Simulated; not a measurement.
Run report: AlSiH4OF, molecular dynamics (part 1 of 3)

- system: AlSiH4OF
- method: RKS B3LYP-D4/6-31G*

It belongs to a series of runs on one base structure; here: dynamics from the highest image of the converged band. Figures and captions count atoms from 1; the log counts them from 0 in places.

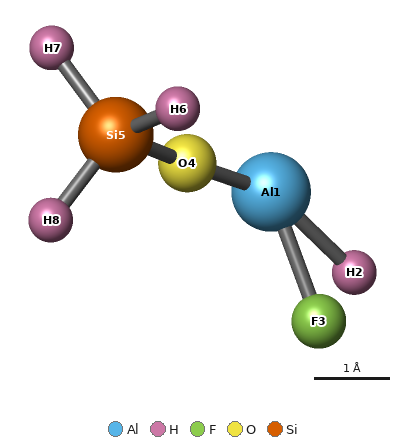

**Figure 1.** The structure as given in the input (ball-and-stick view, seen at a tilt; atoms are numbered from 1 in the order of the input). Sticks mark near contacts. Bond lengths as drawn: Al–F 1.86 Å, Al–H 1.75 Å, Al–O 1.70 Å, H–Si 1.49 Å and O–Si 1.65 Å.

### The input
```yaml
crystal:
  periodic: [false, false, false]
  atoms:
    - { symbol: Al, position_ang: [-0.122313, 0.329577, 0.597822] }
    - { symbol: H, position_ang: [1.585769, 0.559657, 0.896906] }
    - { symbol: F, position_ang: [1.521127, -0.337189, 0.044588] }
    - { symbol: O, position_ang: [-1.435611, -0.436465, -0.164267] }
    - { symbol: Si, position_ang: [-2.678685, -1.312784, -0.801891] }
    - { symbol: H, position_ang: [-2.874309, -2.570992, -0.031464] }
    - { symbol: H, position_ang: [-3.942196, -0.528582, -0.753255] }
    - { symbol: H, position_ang: [-2.394982, -1.663522, -2.21944] }
basis:
  gaussian: { orbitals: "6-31G*" }
hamiltonian:
  xc: b3lyp
  dispersion: d4
md:
  timestep: 0.5
  n_steps: 200
  ensemble: nve
  temperature: 100.0
  initial_velocities: maxwell_boltzmann
  seed: 10989
```

Run on 1 thread of Arm Neoverse V2, 24 GiB of memory available, shared host.

Command:
```bash
dft run input.yaml --threads 1 --pin off --max-ram 2048MiB --backend cpu --events-out ev --progress --plain --runs-dir out
```

### The program's output
```
Engine: dft, aarch64-unknown-linux-gnu
Functional definition: B3LYP
  parameter a0 = 0.2
  parameter ax = 0.72
  parameter ac = 0.81
  exchange = (1 - a0 - ax)*slater_x + ax*b88_x + a0*exact_x
  correlation = (1 - ac)*vwn_rpa_c + ac*lyp_c
751 factors; integrals over basis functions are off by at most 6.4e-4 eV
mean field evaluation 1: about -19297.7751 eV, gradient 6.4e1 eV
mean field evaluation 2: about -19260.9441 eV, gradient 1.5e2 eV
mean field evaluation 4: about -19304.2811 eV, gradient 1.7e1 eV
mean field evaluation 8: about -19304.8015 eV, gradient 4.4e-2 eV
mean field evaluation 16: about -19304.8015 eV, gradient 2.1e-5 eV
mean field -19304.80145559 eV, -709.4383682286 hartree, gradient 2.1e-5 eV, S^2 0.000000; 0 other end points of the search recorded, 0 dependent functions left out
the calculation of the forces begins
reference -19304.80172182 eV, -709.4383780125 hartree; 24, 24 occupied and 52, 52 virtual orbitals, 751 factors
md step     0: t =     0.00 fs  T =   100.0 K  F+E_penalty+E_count = -19305.02659802 eV  E_kin = 0.077556 eV  conserved = -19304.94904202 eV  (25 SCF iters)
these checks for a lower state are left out or cut short: starts, cluster_reference, orbital_swaps, neighbouring_geometries, increment
751 factors; integrals over basis functions are off by at most 6.4e-4 eV
mean field -19304.80047935 eV, -709.4383323523 hartree, gradient 2.1e-5 eV, S^2 0.000000; 0 other end points of the search recorded, 0 dependent functions left out
the calculation of the forces begins
reference -19304.80074558 eV, -709.4383421362 hartree; 24, 24 occupied and 52, 52 virtual orbitals, 751 factors
md step     1: t =     0.50 fs  T =    99.1 K  F+E_penalty+E_count = -19305.02591226 eV  E_kin = 0.076878 eV  conserved = -19304.94903475 eV  (24 SCF iters)
[... from here on the SCF iterations and repeated set-up lines of each step are left out, up to the last step ...]
md step     2: t =     1.00 fs  T =    96.6 K  F+E_penalty+E_count = -19305.02394111 eV  E_kin = 0.074925 eV  conserved = -19304.94901606 eV  (24 SCF iters)
md step     3: t =     1.50 fs  T =    92.8 K  F+E_penalty+E_count = -19305.02097674 eV  E_kin = 0.071988 eV  conserved = -19304.94898908 eV  (24 SCF iters)
md step     4: t =     2.00 fs  T =    88.3 K  F+E_penalty+E_count = -19305.01744313 eV  E_kin = 0.068485 eV  conserved = -19304.94895834 eV  (24 SCF iters)
md step     5: t =     2.50 fs  T =    83.7 K  F+E_penalty+E_count = -19305.01382505 eV  E_kin = 0.064896 eV  conserved = -19304.94892876 eV  (24 SCF iters)
md step     6: t =     3.00 fs  T =    79.5 K  F+E_penalty+E_count = -19305.01058839 eV  E_kin = 0.061683 eV  conserved = -19304.94890492 eV  (24 SCF iters)
md step     7: t =     3.50 fs  T =    76.4 K  F+E_penalty+E_count = -19305.00810624 eV  E_kin = 0.059215 eV  conserved = -19304.94889075 eV  (24 SCF iters)
md step     8: t =     4.00 fs  T =    74.4 K  F+E_penalty+E_count = -19305.00660239 eV  E_kin = 0.057715 eV  conserved = -19304.94888770 eV  (24 SCF iters)
md step     9: t =     4.50 fs  T =    73.8 K  F+E_penalty+E_count = -19305.00612637 eV  E_kin = 0.057231 eV  conserved = -19304.94889524 eV  (24 SCF iters)
md step    10: t =     5.00 fs  T =    74.3 K  F+E_penalty+E_count = -19305.00656142 eV  E_kin = 0.057651 eV  conserved = -19304.94891088 eV  (25 SCF iters)
md step    11: t =     5.50 fs  T =    75.7 K  F+E_penalty+E_count = -19305.00766355 eV  E_kin = 0.058733 eV  conserved = -19304.94893068 eV  (25 SCF iters)
md step    12: t =     6.00 fs  T =    77.6 K  F+E_penalty+E_count = -19305.00912305 eV  E_kin = 0.060173 eV  conserved = -19304.94895014 eV  (24 SCF iters)
md step    13: t =     6.50 fs  T =    79.5 K  F+E_penalty+E_count = -19305.01063595 eV  E_kin = 0.061671 eV  conserved = -19304.94896493 eV  (24 SCF iters)
md step    14: t =     7.00 fs  T =    81.2 K  F+E_penalty+E_count = -19305.01197267 eV  E_kin = 0.063001 eV  conserved = -19304.94897167 eV  (24 SCF iters)
md step    15: t =     7.50 fs  T =    82.6 K  F+E_penalty+E_count = -19305.01303261 eV  E_kin = 0.064064 eV  conserved = -19304.94896834 eV  (24 SCF iters)
md step    16: t =     8.00 fs  T =    83.7 K  F+E_penalty+E_count = -19305.01387648 eV  E_kin = 0.064922 eV  conserved = -19304.94895468 eV  (25 SCF iters)
md step    17: t =     8.50 fs  T =    84.8 K  F+E_penalty+E_count = -19305.01473131 eV  E_kin = 0.065799 eV  conserved = -19304.94893227 eV  (25 SCF iters)
md step    18: t =     9.00 fs  T =    86.5 K  F+E_penalty+E_count = -19305.01596637 eV  E_kin = 0.067062 eV  conserved = -19304.94890440 eV  (25 SCF iters)
md step    19: t =     9.50 fs  T =    89.2 K  F+E_penalty+E_count = -19305.01804143 eV  E_kin = 0.069166 eV  conserved = -19304.94887573 eV  (25 SCF iters)
md step    20: t =    10.00 fs  T =    93.6 K  F+E_penalty+E_count = -19305.02143308 eV  E_kin = 0.072581 eV  conserved = -19304.94885202 eV  (27 SCF iters)
md step    21: t =    10.50 fs  T =   100.2 K  F+E_penalty+E_count = -19305.02654801 eV  E_kin = 0.077709 eV  conserved = -19304.94883931 eV  (26 SCF iters)
md step    22: t =    11.00 fs  T =   109.3 K  F+E_penalty+E_count = -19305.03363579 eV  E_kin = 0.084794 eV  conserved = -19304.94884208 eV  (26 SCF iters)
md step    23: t =    11.50 fs  T =   121.0 K  F+E_penalty+E_count = -19305.04271933 eV  E_kin = 0.093856 eV  conserved = -19304.94886300 eV  (27 SCF iters)
md step    24: t =    12.00 fs  T =   134.9 K  F+E_penalty+E_count = -19305.05355727 eV  E_kin = 0.104656 eV  conserved = -19304.94890168 eV  (26 SCF iters)
md step    25: t =    12.50 fs  T =   150.5 K  F+E_penalty+E_count = -19305.06565408 eV  E_kin = 0.116700 eV  conserved = -19304.94895389 eV  (26 SCF iters)
md step    26: t =    13.00 fs  T =   166.7 K  F+E_penalty+E_count = -19305.07832856 eV  E_kin = 0.129317 eV  conserved = -19304.94901107 eV  (26 SCF iters)
md step    27: t =    13.50 fs  T =   182.8 K  F+E_penalty+E_count = -19305.09084437 eV  E_kin = 0.141783 eV  conserved = -19304.94906126 eV  (26 SCF iters)
md step    28: t =    14.00 fs  T =   197.9 K  F+E_penalty+E_count = -19305.10258900 eV  E_kin = 0.153498 eV  conserved = -19304.94909060 eV  (27 SCF iters)
md step    29: t =    14.50 fs  T =   211.7 K  F+E_penalty+E_count = -19305.11326712 eV  E_kin = 0.164178 eV  conserved = -19304.94908882 eV  (27 SCF iters)
md step    30: t =    15.00 fs  T =   224.3 K  F+E_penalty+E_count = -19305.12303675 eV  E_kin = 0.173982 eV  conserved = -19304.94905503 eV  (27 SCF iters)
md step    31: t =    15.50 fs  T =   236.6 K  F+E_penalty+E_count = -19305.13250392 eV  E_kin = 0.183502 eV  conserved = -19304.94900170 eV  (27 SCF iters)
md step    32: t =    16.00 fs  T =   249.6 K  F+E_penalty+E_count = -19305.14252039 eV  E_kin = 0.193567 eV  conserved = -19304.94895294 eV  (27 SCF iters)
md step    33: t =    16.50 fs  T =   264.2 K  F+E_penalty+E_count = -19305.15382153 eV  E_kin = 0.204887 eV  conserved = -19304.94893450 eV  (27 SCF iters)
md step    34: t =    17.00 fs  T =   280.7 K  F+E_penalty+E_count = -19305.16665807 eV  E_kin = 0.217699 eV  conserved = -19304.94895866 eV  (26 SCF iters)
md step    35: t =    17.50 fs  T =   298.6 K  F+E_penalty+E_count = -19305.18062901 eV  E_kin = 0.231612 eV  conserved = -19304.94901708 eV  (27 SCF iters)
md step    36: t =    18.00 fs  T =   316.9 K  F+E_penalty+E_count = -19305.19482439 eV  E_kin = 0.245740 eV  conserved = -19304.94908431 eV  (27 SCF iters)
md step    37: t =    18.50 fs  T =   334.1 K  F+E_penalty+E_count = -19305.20821251 eV  E_kin = 0.259080 eV  conserved = -19304.94913261 eV  (27 SCF iters)
md step    38: t =    19.00 fs  T =   349.3 K  F+E_penalty+E_count = -19305.22006351 eV  E_kin = 0.270918 eV  conserved = -19304.94914539 eV  (27 SCF iters, 3 dispersion substeps)
md step    39: t =    19.50 fs  T =   362.4 K  F+E_penalty+E_count = -19305.23021378 eV  E_kin = 0.281095 eV  conserved = -19304.94911840 eV  (27 SCF iters, 3 dispersion substeps)
md step    40: t =    20.00 fs  T =   374.0 K  F+E_penalty+E_count = -19305.23909508 eV  E_kin = 0.290031 eV  conserved = -19304.94906373 eV  (26 SCF iters, 3 dispersion substeps)
md step    41: t =    20.50 fs  T =   385.0 K  F+E_penalty+E_count = -19305.24756184 eV  E_kin = 0.298562 eV  conserved = -19304.94899953 eV  (27 SCF iters, 3 dispersion substeps)
md step    42: t =    21.00 fs  T =   396.7 K  F+E_penalty+E_count = -19305.25661310 eV  E_kin = 0.307668 eV  conserved = -19304.94894533 eV  (27 SCF iters, 3 dispersion substeps)
md step    43: t =    21.50 fs  T =   410.2 K  F+E_penalty+E_count = -19305.26708740 eV  E_kin = 0.318169 eV  conserved = -19304.94891870 eV  (27 SCF iters, 3 dispersion substeps)
md step    44: t =    22.00 fs  T =   426.1 K  F+E_penalty+E_count = -19305.27938760 eV  E_kin = 0.330455 eV  conserved = -19304.94893256 eV  (27 SCF iters, 3 dispersion substeps)
md step    45: t =    22.50 fs  T =   443.9 K  F+E_penalty+E_count = -19305.29328158 eV  E_kin = 0.344290 eV  conserved = -19304.94899147 eV  (27 SCF iters, 3 dispersion substeps)
md step    46: t =    23.00 fs  T =   462.6 K  F+E_penalty+E_count = -19305.30783598 eV  E_kin = 0.358748 eV  conserved = -19304.94908798 eV  (27 SCF iters, 3 dispersion substeps)
md step    47: t =    23.50 fs  T =   480.1 K  F+E_penalty+E_count = -19305.32155429 eV  E_kin = 0.372358 eV  conserved = -19304.94919658 eV  (26 SCF iters, 3 dispersion substeps)
md step    48: t =    24.00 fs  T =   494.5 K  F+E_penalty+E_count = -19305.33279336 eV  E_kin = 0.383520 eV  conserved = -19304.94927357 eV  (27 SCF iters, 3 dispersion substeps)
md step    49: t =    24.50 fs  T =   504.4 K  F+E_penalty+E_count = -19305.34044730 eV  E_kin = 0.391178 eV  conserved = -19304.94926884 eV  (27 SCF iters, 3 dispersion substeps)
md step    50: t =    25.00 fs  T =   510.0 K  F+E_penalty+E_count = -19305.34469790 eV  E_kin = 0.395544 eV  conserved = -19304.94915417 eV  (27 SCF iters, 3 dispersion substeps)
md step    51: t =    25.50 fs  T =   513.7 K  F+E_penalty+E_count = -19305.34739346 eV  E_kin = 0.398435 eV  conserved = -19304.94895829 eV  (25 SCF iters, 3 dispersion substeps)
md step    52: t =    26.00 fs  T =   519.4 K  F+E_penalty+E_count = -19305.35156569 eV  E_kin = 0.402792 eV  conserved = -19304.94877327 eV  (26 SCF iters, 3 dispersion substeps)
md step    53: t =    26.50 fs  T =   530.3 K  F+E_penalty+E_count = -19305.36002192 eV  E_kin = 0.411314 eV  conserved = -19304.94870826 eV  (24 SCF iters, 3 dispersion substeps)
md step    54: t =    27.00 fs  T =   547.9 K  F+E_penalty+E_count = -19305.37372706 eV  E_kin = 0.424917 eV  conserved = -19304.94881013 eV  (24 SCF iters, 3 dispersion substeps)
md step    55: t =    27.50 fs  T =   570.0 K  F+E_penalty+E_count = -19305.39112212 eV  E_kin = 0.442098 eV  conserved = -19304.94902376 eV  (26 SCF iters, 3 dispersion substeps)
md step    56: t =    28.00 fs  T =   592.8 K  F+E_penalty+E_count = -19305.40894741 eV  E_kin = 0.459715 eV  conserved = -19304.94923213 eV  (26 SCF iters, 3 dispersion substeps)
md step    57: t =    28.50 fs  T =   612.0 K  F+E_penalty+E_count = -19305.42398821 eV  E_kin = 0.474650 eV  conserved = -19304.94933818 eV  (25 SCF iters, 3 dispersion substeps)
md step    58: t =    29.00 fs  T =   625.7 K  F+E_penalty+E_count = -19305.43456417 eV  E_kin = 0.485251 eV  conserved = -19304.94931335 eV  (26 SCF iters, 3 dispersion substeps)
md step    59: t =    29.50 fs  T =   634.1 K  F+E_penalty+E_count = -19305.44101037 eV  E_kin = 0.491819 eV  conserved = -19304.94919149 eV  (25 SCF iters, 3 dispersion substeps)
md step    60: t =    30.00 fs  T =   639.7 K  F+E_penalty+E_count = -19305.44519211 eV  E_kin = 0.496157 eV  conserved = -19304.94903502 eV  (24 SCF iters, 3 dispersion substeps)
md step    61: t =    30.50 fs  T =   645.5 K  F+E_penalty+E_count = -19305.44954348 eV  E_kin = 0.500638 eV  conserved = -19304.94890509 eV  (24 SCF iters, 3 dispersion substeps)
md step    62: t =    31.00 fs  T =   654.1 K  F+E_penalty+E_count = -19305.45610166 eV  E_kin = 0.507257 eV  conserved = -19304.94884444 eV  (25 SCF iters, 3 dispersion substeps)
md step    63: t =    31.50 fs  T =   666.5 K  F+E_penalty+E_count = -19305.46581101 eV  E_kin = 0.516938 eV  conserved = -19304.94887335 eV  (24 SCF iters, 3 dispersion substeps)
md step    64: t =    32.00 fs  T =   682.4 K  F+E_penalty+E_count = -19305.47820565 eV  E_kin = 0.529221 eV  conserved = -19304.94898509 eV  (24 SCF iters, 3 dispersion substeps)
md step    65: t =    32.50 fs  T =   699.4 K  F+E_penalty+E_count = -19305.49153898 eV  E_kin = 0.542397 eV  conserved = -19304.94914177 eV  (24 SCF iters, 3 dispersion substeps)
md step    66: t =    33.00 fs  T =   714.5 K  F+E_penalty+E_count = -19305.50340914 eV  E_kin = 0.554133 eV  conserved = -19304.94927660 eV  (26 SCF iters, 3 dispersion substeps)
md step    67: t =    33.50 fs  T =   725.3 K  F+E_penalty+E_count = -19305.51182443 eV  E_kin = 0.562513 eV  conserved = -19304.94931162 eV  (26 SCF iters, 3 dispersion substeps)
md step    68: t =    34.00 fs  T =   731.3 K  F+E_penalty+E_count = -19305.51638782 eV  E_kin = 0.567186 eV  conserved = -19304.94920143 eV  (25 SCF iters, 3 dispersion substeps)
md step    69: t =    34.50 fs  T =   734.9 K  F+E_penalty+E_count = -19305.51892464 eV  E_kin = 0.569941 eV  conserved = -19304.94898362 eV  (24 SCF iters, 3 dispersion substeps)
md step    70: t =    35.00 fs  T =   740.2 K  F+E_penalty+E_count = -19305.52283086 eV  E_kin = 0.574045 eV  conserved = -19304.94878595 eV  (24 SCF iters, 3 dispersion substeps)
md step    71: t =    35.50 fs  T =   750.9 K  F+E_penalty+E_count = -19305.53111053 eV  E_kin = 0.582360 eV  conserved = -19304.94875033 eV  (24 SCF iters, 3 dispersion substeps)
md step    72: t =    36.00 fs  T =   767.6 K  F+E_penalty+E_count = -19305.54427186 eV  E_kin = 0.595355 eV  conserved = -19304.94891646 eV  (23 SCF iters, 3 dispersion substeps)
md step    73: t =    36.50 fs  T =   787.3 K  F+E_penalty+E_count = -19305.55974876 eV  E_kin = 0.610565 eV  conserved = -19304.94918389 eV  (23 SCF iters, 3 dispersion substeps)
md step    74: t =    37.00 fs  T =   804.6 K  F+E_penalty+E_count = -19305.57339442 eV  E_kin = 0.624001 eV  conserved = -19304.94939356 eV  (26 SCF iters, 3 dispersion substeps)
md step    75: t =    37.50 fs  T =   815.5 K  F+E_penalty+E_count = -19305.58187954 eV  E_kin = 0.632437 eV  conserved = -19304.94944226 eV  (25 SCF iters, 3 dispersion substeps)
md step    76: t =    38.00 fs  T =   818.7 K  F+E_penalty+E_count = -19305.58431166 eV  E_kin = 0.634983 eV  conserved = -19304.94932905 eV  (25 SCF iters, 3 dispersion substeps)
md step    77: t =    38.50 fs  T =   816.4 K  F+E_penalty+E_count = -19305.58232706 eV  E_kin = 0.633202 eV  conserved = -19304.94912511 eV  (24 SCF iters, 3 dispersion substeps)
md step    78: t =    39.00 fs  T =   812.5 K  F+E_penalty+E_count = -19305.57903725 eV  E_kin = 0.630116 eV  conserved = -19304.94892085 eV  (23 SCF iters, 3 dispersion substeps)
md step    79: t =    39.50 fs  T =   810.8 K  F+E_penalty+E_count = -19305.57761898 eV  E_kin = 0.628830 eV  conserved = -19304.94878910 eV  (23 SCF iters, 3 dispersion substeps)
md step    80: t =    40.00 fs  T =   814.1 K  F+E_penalty+E_count = -19305.58014097 eV  E_kin = 0.631370 eV  conserved = -19304.94877057 eV  (22 SCF iters, 3 dispersion substeps)
md step    81: t =    40.50 fs  T =   822.7 K  F+E_penalty+E_count = -19305.58689894 eV  E_kin = 0.638029 eV  conserved = -19304.94886964 eV  (24 SCF iters, 3 dispersion substeps)
md step    82: t =    41.00 fs  T =   834.6 K  F+E_penalty+E_count = -19305.59635073 eV  E_kin = 0.647299 eV  conserved = -19304.94905202 eV  (24 SCF iters, 3 dispersion substeps)
md step    83: t =    41.50 fs  T =   846.4 K  F+E_penalty+E_count = -19305.60568761 eV  E_kin = 0.656442 eV  conserved = -19304.94924566 eV  (25 SCF iters, 3 dispersion substeps)
md step    84: t =    42.00 fs  T =   854.4 K  F+E_penalty+E_count = -19305.61199722 eV  E_kin = 0.662642 eV  conserved = -19304.94935518 eV  (26 SCF iters, 3 dispersion substeps)
md step    85: t =    42.50 fs  T =   856.7 K  F+E_penalty+E_count = -19305.61373376 eV  E_kin = 0.664427 eV  conserved = -19304.94930643 eV  (26 SCF iters, 3 dispersion substeps)
md step    86: t =    43.00 fs  T =   854.5 K  F+E_penalty+E_count = -19305.61179947 eV  E_kin = 0.662692 eV  conserved = -19304.94910725 eV  (26 SCF iters, 3 dispersion substeps)
md step    87: t =    43.50 fs  T =   851.6 K  F+E_penalty+E_count = -19305.60933623 eV  E_kin = 0.660459 eV  conserved = -19304.94887687 eV  (24 SCF iters, 3 dispersion substeps)
md step    88: t =    44.00 fs  T =   852.4 K  F+E_penalty+E_count = -19305.60987297 eV  E_kin = 0.661091 eV  conserved = -19304.94878223 eV  (24 SCF iters, 3 dispersion substeps)
md step    89: t =    44.50 fs  T =   858.6 K  F+E_penalty+E_count = -19305.61483333 eV  E_kin = 0.665929 eV  conserved = -19304.94890452 eV  (23 SCF iters, 3 dispersion substeps)
```
